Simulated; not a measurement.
# CeO2/CaF2: band offsets and transmission through a thin layer, part 6 of 6

Is the second crystal in CeO2/CaF2 a barrier for electrons, for holes, or both? The lead is CeO2 fluorite(111) and the layer set into it CaF2 fluorite(111), on a common net of side 3.861 Å (+0.0 % and -0.9 % against typed lattice constants near PBE's). Layer spacings come from each crystal relaxed along the normal on that net, and the joins take bond lengths estimated from both crystals. The first steps treat the bulk crystals alone.

PBE DFT, plane waves, PAW files (the session's first sound run).

So far. Step 14 (T(E) with relaxed joins, stack CeO2 18 / CaF2 12 …): At the listed wavevectors the lead's channels close after -0.03 eV and open again at +1.93 eV (grid energies). At +2.13 eV, 0.2 eV over the upper of these grid energies, the mean transmission is 3.7e-7, and at -0.23 eV it is 1.9e-8. In the worse lead the potential repeats within 87 meV, which the program flags as too much for a lead, so the lead is short or a field runs through it.

**16. The same cell, other settings: basis.ecutwfc = "600 eV"**

This step: PBE DFT, plane waves, PAW files; ballistic transmission by layer matching, the first crystal as both leads; changed: basis.ecutwfc = "600 eV".

System of this step: CeO2 (18) / CaF2 (3). The cell holds 21 atoms: 12 O, 6 Ce, 2 F and 1 Ca. Its edges and angles: a = 3.861 Å, b = 3.861 Å, c = 22.269 Å, α = 95.0°, β = 85.0°, γ = 120.0°. Regions: 0: CeO2, 18 atoms (12 O and 6 Ce); 1: CaF2, 3 atoms (2 F and 1 Ca). The structure's axis is c.

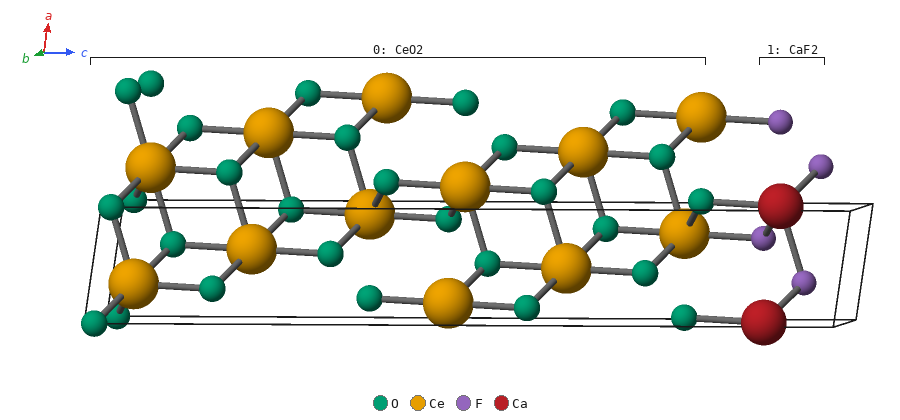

The cell of this step (oxygen teal, cerium orange, fluorine purple, calcium red). Bonds to atoms that aren't drawn are left out. 2×1×1 cells are drawn. Some periodic images of atoms are drawn too.

This run repeats an earlier one, its twin (the barrier run, CeO2 18 / CaF2 3), with one setting changed (basis.ecutwfc; files written aside). It is meant to test whether the cutoff is converged. Where the input is shown as a difference, that is against the step before, not the twin.

input.yaml reads:

```yaml
crystal:
  lattice:
    - [3.861, 0.0, 0.0]
    - [-1.9305, 3.343724084, 0.0]
    - [1.9305, -1.1145746947, 22.1567371192]
  atoms:
    - { symbol: O, position: [0.0, 0.0, 0.0] }
    - { symbol: Ce, position: [0.3214552123, 0.6785447877, 0.0356343631] }
    - { symbol: O, position: [0.6429104246, 0.3570895754, 0.0712687261] }
    - { symbol: O, position: [0.2858316367, 0.7141683633, 0.14250509] }
    - { symbol: Ce, position: [0.607286849, 0.392713151, 0.1781394531] }
    - { symbol: O, position: [-0.0712579387, 0.0712579387, 0.2137738162] }
    - { symbol: O, position: [0.5716632733, 0.4283367267, 0.28501018] }
    - { symbol: Ce, position: [-0.1068815144, 0.1068815144, 0.3206445431] }
    - { symbol: O, position: [0.2145736979, 0.7854263021, 0.3562789062] }
    - { symbol: O, position: [-0.14250509, 0.14250509, 0.42751527] }
    - { symbol: Ce, position: [0.1789501223, 0.8210498777, 0.4631496331] }
    - { symbol: O, position: [0.5004053346, 0.4995946654, 0.4987839962] }
    - { symbol: O, position: [0.1433265467, 0.8566734533, 0.57002036] }
    - { symbol: Ce, position: [0.464781759, 0.535218241, 0.6056547231] }
    - { symbol: O, position: [-0.2137630287, 0.2137630287, 0.6412890862] }
    - { symbol: O, position: [0.4291581833, 0.5708418167, 0.7125254501] }
    - { symbol: Ce, position: [-0.2493866044, 0.2493866044, 0.7481598131] }
    - { symbol: O, position: [0.0720686079, 0.9279313921, 0.7837941762] }
    - { symbol: F, position: [-0.285122896, 0.285122896, 0.855368688] }
    - { symbol: Ca, position: [0.036034304, 0.963965696, 0.8918970881] }
    - { symbol: F, position: [0.3571915039, 0.6428084961, 0.9284254882] }
kpoints:
  mp_grid: { grid: [8, 8, 1] }
scf:
  occupations: { method: fixed }
  max_iter: 120
hamiltonian:
  xc: pbe
output:
  eigenvalues: true
  transmission:
    leads: [[7, 10]]
    kpoints: [[0.0, 0.0], [0.2656, 0.2708]]
    e_range: [-1.5, 3.9]
    de: 0.07
  write_potential: true
  write_density: true
  volumetric_format: npy
basis:
  ecutwfc: "600 eV"
```

Run with:

```console
$ dft run input.yaml --threads 4 --pin off --max-ram 10240MiB --backend cpu --events-out ev --progress --plain --runs-dir out
```

Numbers of over 12 decimals in the logs are rounded to 6 here.

Output:

```text
[...]
Crystal: 21 atoms, lattice volume = 286.046 Å³
Basis set: ecut = 600 eV, 9587 PW (Γ)
Bands: 105, of which v1, the nominal top of the filled ones, is band 84 counted from 1 (83 counted from 0)
Symmetry: 4 space group operations
k-points: 21 of 64
[...]
SCF iter   1: F=—  HF=-49734.406137 eV  |F-HF|=—  |Δ(HF+E_count)|=         —  Δρ=4.77e-3  dr2=6.39e-2  ethr=1.77e-3  ⟨swp⟩=3.1  Hψ=7260  notcnv=0  defer=30
[...]
SCF iter  12: F=-49734.417329 eV  HF=-49734.417329 eV  |F-HF|=4.66e-8  |Δ(HF+E_count)|=   2.16e-7  Δρ=3.46e-6  dr2=2.67e-8  ethr=5.95e-11  ⟨swp⟩=9.7  Hψ=8173  notcnv=0
SCF 1 converged in 12 iterations: F = -49734.417329 eV  dr2 = 2.67e-8
[...]
transmission: 13 of 66 steps passed
transmission: 21 of 66 steps passed
[...]
transmission: 66 of 66 steps passed
SCF converged after 12 iterations
Free energy (F): -49734.417329 eV
[...]
Internal energy: -49734.417329 eV  (E = F + TS)
E sigma→0 (E₀):  -49734.417329 eV
Fermi energy:    9.919808 eV
[...]
--- Band table (eV; the first three rows and the last of 21) ---
  k-point 0: bands = [... 80 lower, 9.4239, 9.4239, 9.4544, 9.4544, 11.8721, 11.9721, 11.9846, 11.9846, ... 17 higher]
  k-point 1: bands = [... 80 lower, 9.5415, 9.5794, 9.6698, 9.7090, 11.8846, 11.9540, 11.9780, 11.9803, ... 17 higher]
  k-point 2: bands = [... 80 lower, 9.6744, 9.6954, 9.8465, 9.9134, 11.9067, 11.9402, 11.9502, 11.9602, ... 17 higher]
  k-point 20: bands = [... 80 lower, 9.4630, 9.5517, 9.6364, 9.6727, 11.8502, 11.8729, 11.8897, 11.9038, ... 17 higher]
--- Transmission ---
  basis      : 163 plane waves across, 33 finite elements along
  points     : 2, as listed
[...]
channels       : 0.000000e0 a spin
[...]
slowest decay  : 0.4716 /Å at (0.2656, 0.2708)
  junction   : crystal 0 to crystal 0, 8.85 to 27.85 Å
    transmission   : 0.000000e0 a spin
[...]
```

The job ended after 39 s (4 threads of Arm Neoverse V2, shared host; peak memory 1.9 GiB).

This step gave:

* free energy: -49734.4173 eV
* Fermi energy: 9.920 eV
* gap on the k-mesh: 1.930 eV
* potential step in the lower lead: 4.1 meV

One spin. The transmission, mean over the listed wavevectors by energy, zero at the highest filled level on the SCF mesh:

```
energy (eV)  transmission, mean over the listed wavevectors
     -1.500                                           0.103
     -1.360                                           0.894
     -1.010                                           0.193
     -0.940                                           0.966
     -0.520                                          6.9e-4
     -0.240                                           0.231
     -0.030                                          0.0562
      0.530                                               0
      1.020                                               0
      1.510                                               0
      2.000                                         0.00795
      2.490                                          6.6e-4
      2.700                                           0.118
      2.980                                          8.0e-4
      3.470                                               0
```

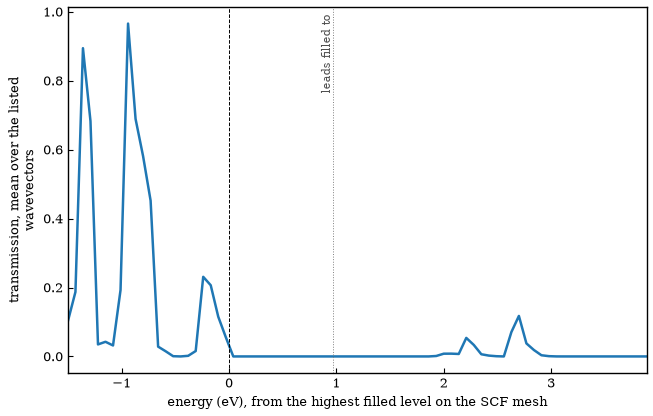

Transmission, mean over the listed wavevectors, plotted against energy.

The mean transmission between -1.50 and +3.89 eV is 0.0756 against 0.0761 in the twin: no change within 1 %, at 1.9 times the CPU time.

**17. The same cell, other settings**

This step: PBE DFT, plane waves, PAW files; ballistic transmission by layer matching, the first crystal as both leads; changed: output.transmission.e_range = [-3, 3], output.transmission.de = 0.05.

This run repeats an earlier one, its twin (the barrier run, CeO2 18 / CaF2 3), with two settings changed (output.transmission.e_range, output.transmission.de; files written aside). It is meant to test what the energy window and step decide. Where the input is shown as a difference, that is against the step before, not the twin.

Edit input.yaml of step 16 so:

```diff
@@ -39,4 +39,4 @@
     kpoints: [[0.0, 0.0], [0.2656, 0.2708]]
-    e_range: [-1.5, 3.9]
-    de: 0.07
+    e_range: [-3, 3]
+    de: 0.05
   write_potential: true
@@ -44,3 +44 @@
   volumetric_format: npy
-basis:
-  ecutwfc: "600 eV"
```

Output:

```text
[...]
Crystal: 21 atoms, lattice volume = 286.046 Å³
Basis set: ecut = 420 eV, 5637 PW (Γ)
Bands: 105, of which v1, the nominal top of the filled ones, is band 84 counted from 1 (83 counted from 0)
Symmetry: 4 space group operations
k-points: 21 of 64
[...]
SCF iter   1: F=—  HF=-49734.326181 eV  |F-HF|=—  |Δ(HF+E_count)|=         —  Δρ=4.54e-3  dr2=6.08e-2  ethr=1.77e-3  ⟨swp⟩=3.3  Hψ=7379  notcnv=0  defer=152
[...]
SCF iter  12: F=-49734.337571 eV  HF=-49734.337571 eV  |F-HF|=4.02e-8  |Δ(HF+E_count)|=   2.06e-7  Δρ=3.64e-6  dr2=3.06e-8  ethr=5.95e-11  ⟨swp⟩=9.4  Hψ=8501  notcnv=0
SCF 1 converged in 12 iterations: F = -49734.337571 eV  dr2 = 3.06e-8
[...]
transmission: 9 of 70 steps passed
transmission: 17 of 70 steps passed
[...]
transmission: 70 of 70 steps passed
SCF converged after 12 iterations
Free energy (F): -49734.337571 eV
[...]
Internal energy: -49734.337571 eV  (E = F + TS)
E sigma→0 (E₀):  -49734.337571 eV
Fermi energy:    9.919586 eV
[...]
--- Band table (eV; the first three rows and the last of 21) ---
  k-point 0: bands = [... 80 lower, 9.4237, 9.4237, 9.4546, 9.4546, 11.8720, 11.9720, 11.9845, 11.9845, ... 17 higher]
  k-point 1: bands = [... 80 lower, 9.5412, 9.5790, 9.6695, 9.7087, 11.8845, 11.9539, 11.9779, 11.9802, ... 17 higher]
  k-point 2: bands = [... 80 lower, 9.6740, 9.6952, 9.8463, 9.9131, 11.9066, 11.9402, 11.9501, 11.9601, ... 17 higher]
  k-point 20: bands = [... 80 lower, 9.4629, 9.5517, 9.6362, 9.6725, 11.8501, 11.8728, 11.8897, 11.9037, ... 17 higher]
--- Transmission ---
  basis      : 121 plane waves across, 35 finite elements along
  points     : 2, as listed
[...]
channels       : 0.000000e0 a spin
[...]
slowest decay  : 0.4717 /Å at (0.2656, 0.2708)
  junction   : crystal 0 to crystal 0, 8.85 to 27.85 Å
    transmission   : 0.000000e0 a spin
[...]
```

The job ended after 23 s (4 threads; peak memory 1.2 GiB; 89 s of CPU time).

Numbers from this step:

```yaml
free_energy: -49734.3376 eV
gap_on_the_k_mesh: 1.931 eV
```

One spin. Transmission, mean over the listed wavevectors against energy, zero at the highest filled level on the SCF mesh:

```
energy (eV)  transmission, mean over the listed wavevectors
     -3.000                                           0.615
     -2.850                                           0.733
     -2.500                                          0.0297
     -2.000                                           0.122
     -1.500                                           0.103
     -1.350                                           0.656
     -1.000                                           0.284
     -0.800                                           0.582
     -0.500                                          5.3e-4
     -0.200                                           0.272
      0.000                                          0.0311
      0.500                                               0
      1.000                                               0
      1.500                                               0
      2.000                                         0.00792
      2.500                                          1.0e-4
      3.000                                          4.6e-4
```

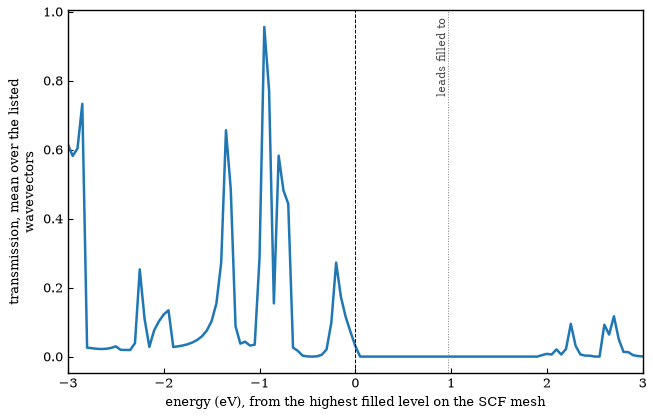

Transmission, mean over the listed wavevectors, plotted against energy.

The mean transmission between -1.50 and +2.98 eV (each run's own grid, so a coarse step samples sharp features differently) is 0.0783 against 0.0914 in the twin: a change of -14 %.

**18. What came out**

| Property | Result |
| --- | --- |
| valence-band offset (barrier less lead) | -2.13 eV |
| conduction-band offset (barrier less lead) | 3.18 eV |
| valence-band offset, relaxed joins | -1.86 eV |
| conduction-band offset, relaxed joins | 3.45 eV |

On joins as laid the valence offset is -2.13 eV and the conduction offset +3.18 eV. The second crystal's gap straddles the lead's (type I), so it is a barrier for electrons and for holes. Relaxing the joins leaves the cell's gap unchanged within 5 meV. The offsets join the lowest edges, whatever their valley, so carriers of one wavevector can meet a higher barrier. On relaxed joins the offsets are -1.86 and +3.45 eV, of the same type. A semilocal functional narrows gaps, and that error enters the offsets. The transmission is the mean over the listed wavevectors alone, without spin-orbit coupling.

[Logs are printed without paths, hosts, clocks, repeated set-up lines and the standing remarks that a program may print on its own settings, such as how far it seeks lower states.]

[Hosts, paths, dates, database ids (printed as entryN), source tags and the programs' standing remarks are cut or masked in the printed files.]
